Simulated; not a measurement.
# Ligand exchange: B(CH3)2F + SiH3(SiH3) → B(CH3)2(SiH3) + SiH3F

Gas-phase species: B(CH3)2F, singlet; SiH3(SiH3) (disilane), singlet; B(CH3)2(SiH3), singlet; SiH3F `F[SiH3]`, singlet. The partners trade F for SiH3: B–F and Si–SiH3 bonds give way to B–SiH3 and Si–F.

Shapes, held fixed at every level: PBE0-D4/def2-TZVP. Programs: an electronic-structure code. The zero-point and thermal change to 298 K, harmonic and unscaled (PBE0-D4/def2-TZVP), is -0.6 kJ/mol.

```json
{"level": "HF/def2-TZVPP", "kind": "Hartree–Fock", "ΔH(298 K) (kJ/mol)": "+49.4", "less CCSD(T)/CBS estimate": "+2.0"}
{"level": "B3LYP-D4/def2-TZVPP", "kind": "global hybrid", "ΔH(298 K) (kJ/mol)": "+53.0", "less CCSD(T)/CBS estimate": "+5.6"}
{"level": "r2SCAN0-D4/def2-TZVPP", "kind": "global hybrid", "ΔH(298 K) (kJ/mol)": "+56.8", "less CCSD(T)/CBS estimate": "+9.4"}
{"level": "wB97M-V/def2-TZVPP", "kind": "range-separated hybrid", "ΔH(298 K) (kJ/mol)": "+52.8", "less CCSD(T)/CBS estimate": "+5.4"}
{"level": "wB97X-V/def2-TZVPP", "kind": "range-separated hybrid", "ΔH(298 K) (kJ/mol)": "+54.0", "less CCSD(T)/CBS estimate": "+6.6"}
{"level": "B2PLYP/def2-TZVPP", "kind": "double hybrid", "ΔH(298 K) (kJ/mol)": "+52.2", "less CCSD(T)/CBS estimate": "+4.8"}
{"level": "CCSD/def2-TZVPP", "kind": "coupled cluster or CI", "ΔH(298 K) (kJ/mol)": "+51.4", "less CCSD(T)/CBS estimate": "+4.0"}
{"level": "CCSD(T)/CBS estimate", "kind": "coupled cluster or CI", "ΔH(298 K) (kJ/mol)": "+47.4", "less CCSD(T)/CBS estimate": "0.0"}
```

The highest level, CCSD(T)/CBS estimate, gives ΔH(298 K) = +47.4 kJ/mol; the levels span +47.4 to +56.8. The column of differences is taken from that level and isn't an error. No measured value is set beside it here. The CBS estimate extrapolates MP2 from def2-TZVPP and def2-QZVPP and adds CCSD(T) − MP2 in the triple-zeta set, cores frozen. CCSD(T)/CBS estimate lies outside the range of the other correlated levels here, so it shouldn't be taken on trust.

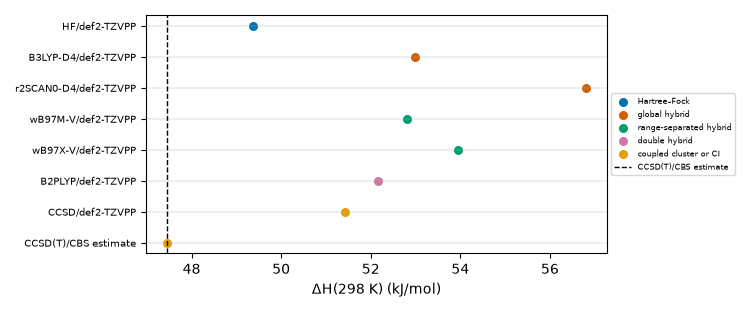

The values of the table, level by level.

Cost: 32 timed runs behind this (inputs of 5 to 13 atoms) took 0.85 s to 1.8 min of wall time each (median 4 s), on 2 to 4 threads of Arm Neoverse V2 (where recorded). For example: B3LYP-D4/def2-TZVPP single point (4 runs, 5 to 13 atoms), 0.85 to 3.5 s each on 2 to 4 threads; wB97X-V/def2-TZVPP single point (4 runs, 5 to 13 atoms), 2 to 6 s each on 2 to 4 threads; CCSD(T)/def2-QZVPP single point (5 atoms), 13 s on 2 threads; PBE0-D4/def2-TZVP vibrational analysis (4 runs, 5 to 13 atoms), 7.5 s to 1.8 min each on 2 to 4 threads. This isn't a like-for-like benchmark. Some hosts were shared with other jobs. The program was a development build.
